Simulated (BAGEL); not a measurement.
**C2H3F3 (1,1,2-trifluoroethane) at HF/def2-SVP (density fitting with qzvpp-jkfit)**

What is the energy change on altering one bond length of C2H3F3 (1,1,2-trifluoroethane) at HF/def2-SVP (density fitting with qzvpp-jkfit)? 

Program for the calculation: BAGEL 1.2.2.

3 further runs of the same task are left out: 3 that didn't finish.

### 1 The structure to begin with

The species is C2H3F3 (8 atoms), meant as a singlet with charge 0. As SMILES, `FCC(F)F`. The coordinates come from a PBE0-D4/def2-TZVP relaxation. This is one conformer, not always the lowest.

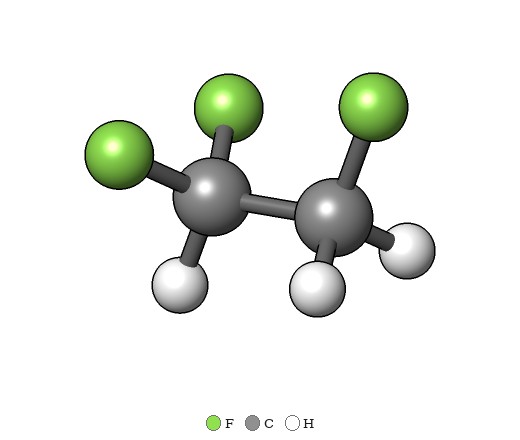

The structure, seen from a chosen angle (fluorine green, carbon grey, hydrogen white).

### 2 The energy at HF/def2-SVP (density fitting with qzvpp-jkfit)

calc.json

```json
{ "bagel": [

{
  "title": "molecule",
  "basis": "svp",
  "df_basis": "qzvpp-jkfit",
  "angstrom": "true",
  "geometry": [
    { "atom": "F", "xyz": [   -0.985900,    1.458500,    0.050800 ] },
    { "atom": "C", "xyz": [    0.087900,    0.678700,    0.379800 ] },
    { "atom": "C", "xyz": [   -0.007400,   -0.670200,   -0.285700 ] },
    { "atom": "F", "xyz": [   -1.136200,   -1.311100,    0.094600 ] },
    { "atom": "F", "xyz": [   -0.044700,   -0.536600,   -1.631300 ] },
    { "atom": "H", "xyz": [    0.112100,    0.539700,    1.464900 ] },
    { "atom": "H", "xyz": [    1.006200,    1.174300,    0.050700 ] },
    { "atom": "H", "xyz": [    0.852800,   -1.298700,   -0.023800 ] }
  ]
},
{
  "title": "hf",
  "charge": 0
},
{
  "title": "print",
  "file": "orbitals.molden",
  "orbitals": "true"
}

]}
```

Run with:

```
$ BAGEL_NUM_THREADS=1 BAGEL calc.json > calc.out
```

Log:

```text
* using 1 threads per process

  ===============================================================
  ===============================================================

  *** Geometry ***

  { "atom" : "F", "xyz" : [     -1.863081,      2.756166,      0.095998 ] },
  { "atom" : "C", "xyz" : [      0.166107,      1.282557,      0.717718 ] },
  { "atom" : "C", "xyz" : [     -0.013984,     -1.266494,     -0.539895 ] },
  { "atom" : "F", "xyz" : [     -2.147107,     -2.477620,      0.178768 ] },
  { "atom" : "F", "xyz" : [     -0.084471,     -1.014027,     -3.082710 ] },
  { "atom" : "H", "xyz" : [      0.211838,      1.019885,      2.768260 ] },
  { "atom" : "H", "xyz" : [      1.901442,      2.219105,      0.095809 ] },
  { "atom" : "H", "xyz" : [      1.611558,     -2.454187,     -0.044975 ] },

  Number of auxiliary basis functions:      435

  Since a DF basis is specified, we compute 2- and 3-index integrals:
    o Being stored without compression. Storage requirement is 0.025 GB

  Number of basis functions:       85
  Number of electrons      :       42

    * METHOD: MOLECULE                             0.16

  *** RHF ***

  === Nuclear Repulsion ===
   194.0360020086

      * DIIS with orbital gradients will be used.

  === RHF iteration (svp) ===
      0       -375.26076127          0.01952705           0.05
      1       -375.41286423          0.01262443           0.04
      2       -375.48634703          0.00142486           0.04
      3       -375.48789367          0.00028597           0.04
      4       -375.48794678          0.00007900           0.04
      5       -375.48795280          0.00002484           0.04
      6       -375.48795341          0.00001082           0.04
      7       -375.48795350          0.00000251           0.04
      8       -375.48795350          0.00000116           0.04
      9       -375.48795350          0.00000032           0.04
     10       -375.48795350          0.00000008           0.05
     11       -375.48795350          0.00000004           0.06
     12       -375.48795350          0.00000002           0.06
     13       -375.48795350          0.00000001           0.05
    * SCF iteration converged.

    * Permanent dipole moment:
           (   -1.241175,     0.095641,    -0.742187) a.u.

    * METHOD: HF                                   0.76

    * METHOD: PRINT                                0.01

  ===============================================================
```

It took 1.8 s on 1 thread of Intel Xeon 6975P-C (Granite Rapids), shared host; peak memory 0.1 GiB.

### 3 The distorted shape

job.json

```json
{ "bagel" : [

{
  "title" : "molecule",
  "basis" : "svp",
  "df_basis" : "qzvpp-jkfit",
  "angstrom" : true,
  "geometry" : [
    { "atom" : "F", "xyz" : [   -1.720540,    1.062020,    0.314080 ] },
    { "atom" : "C", "xyz" : [   -0.646740,    0.282220,    0.643080 ] },
    { "atom" : "C", "xyz" : [   -0.742040,   -1.066680,   -0.022420 ] },
    { "atom" : "F", "xyz" : [   -1.870840,   -1.707580,    0.357880 ] },
    { "atom" : "F", "xyz" : [   -0.779340,   -0.933080,   -1.368020 ] },
    { "atom" : "H", "xyz" : [   -0.622540,    0.143220,    1.728180 ] },
    { "atom" : "H", "xyz" : [    1.006200,    1.174300,    0.050700 ] },
    { "atom" : "H", "xyz" : [    0.118160,   -1.695180,    0.239480 ] }
  ]
},
{ "title" : "hf" },
{ "title" : "print", "file" : "orbitals.molden", "orbitals" : true }

]}
```

Run with:

```
$ BAGEL_NUM_THREADS=1 BAGEL job.json > job.out
```

Log:

```text
* using 1 threads per process

  ===============================================================
  ===============================================================

  *** Geometry ***

  { "atom" : "F", "xyz" : [     -3.251349,      2.006927,      0.593525 ] },
  { "atom" : "C", "xyz" : [     -1.222161,      0.533319,      1.215245 ] },
  { "atom" : "C", "xyz" : [     -1.402252,     -2.015733,     -0.042368 ] },
  { "atom" : "F", "xyz" : [     -3.535375,     -3.226859,      0.676295 ] },
  { "atom" : "F", "xyz" : [     -1.472739,     -1.763266,     -2.585183 ] },
  { "atom" : "H", "xyz" : [     -1.176430,      0.270647,      3.265787 ] },
  { "atom" : "H", "xyz" : [      1.901442,      2.219105,      0.095809 ] },
  { "atom" : "H", "xyz" : [      0.223290,     -3.203426,      0.452552 ] },

  Number of auxiliary basis functions:      435

  Since a DF basis is specified, we compute 2- and 3-index integrals:
    o Being stored without compression. Storage requirement is 0.025 GB

  Number of basis functions:       85
  Number of electrons      :       42

    * METHOD: MOLECULE                             0.21

  *** RHF ***

  === Nuclear Repulsion ===
   191.0478022924

      * DIIS with orbital gradients will be used.

  === RHF iteration (svp) ===
      0       -375.09544487          0.01969782           0.05
      1       -375.25539700          0.01297364           0.05
      2       -375.33641381          0.00167158           0.05
      3       -375.33880987          0.00052913           0.05
      4       -375.33901616          0.00016305           0.06
      5       -375.33904592          0.00004319           0.06
      6       -375.33904831          0.00001695           0.06
      7       -375.33904854          0.00000380           0.05
      8       -375.33904855          0.00000166           0.05
      9       -375.33904855          0.00000049           0.05
     10       -375.33904855          0.00000016           0.05
     11       -375.33904855          0.00000007           0.07
     12       -375.33904855          0.00000002           0.05
     13       -375.33904855          0.00000001           0.05
    * SCF iteration converged.

    * Permanent dipole moment:
           (   -0.884514,     0.277882,    -0.822966) a.u.

    * METHOD: HF                                   0.88

    * METHOD: PRINT                                0.01

  ===============================================================
```

Run time: 2.2 s. Hardware: 1 thread of Intel Xeon 6975P-C (Granite Rapids), shared host; peak memory 0.1 GiB.

### 4 Summary of results

At HF/def2-SVP (density fitting with qzvpp-jkfit):

| quantity | value |
| --- | --- |
| first shape: total energy | -375.48795 Eh |
| first shape: dipole moment | 3.68 D |
| first shape: HOMO energy | -14.24 eV |
| first shape: LUMO energy | 4.64 eV |
| first shape: HOMO–LUMO gap | 18.88 eV |
| distorted shape: total energy | -375.33905 Eh |
| distorted shape: dipole moment | 3.15 D |
| distorted shape: HOMO energy | -11.39 eV |
| distorted shape: LUMO energy | 1.09 eV |
| distorted shape: HOMO–LUMO gap | 12.48 eV |
| energy change with the C2–H7 bond stretched from 1.094 to 1.970 Å | 4.052 eV |

With the C2–H7 bond stretched from 1.094 to 1.970 Å the energy rises by 4.05 eV (93 kcal/mol). The first shape isn't relaxed at this level, so the change isn't measured from a minimum. A restricted reference can't describe the breaking bond well at this length.
